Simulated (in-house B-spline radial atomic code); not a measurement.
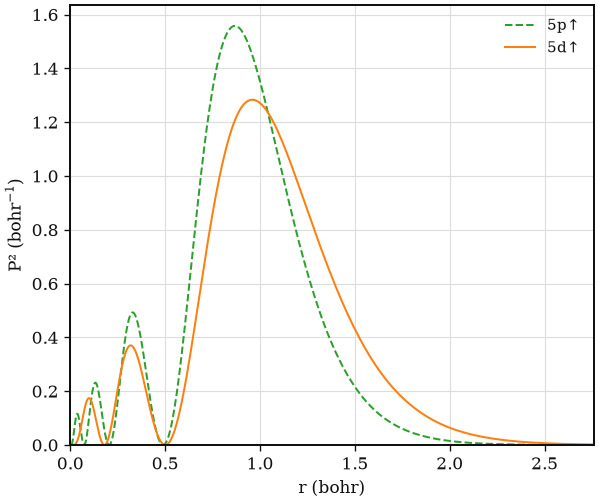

The Po⁹⁺ ion in the configuration [Xe] 4f14 5d7 (high spin). Theory: non-relativistic BLYP, spin-polarised, spherical fractional occupations, point nucleus, basis-set limit (computed with an in-house B-spline radial code).

The plot shows the radial probability densities P² of 5p up and 5d up.

### What does the plot show?

5p up: outer maximum at 0.867 bohr, ⟨r⟩ = 0.931 bohr, 3 nodes, eigenvalue −227.8 eV; 5d up: outer maximum at 0.960 bohr, ⟨r⟩ = 1.06 bohr, 2 nodes, eigenvalue −162.3 eV.

Cost: the run behind this took 0.23 s (wall time) on one thread (processor not recorded).
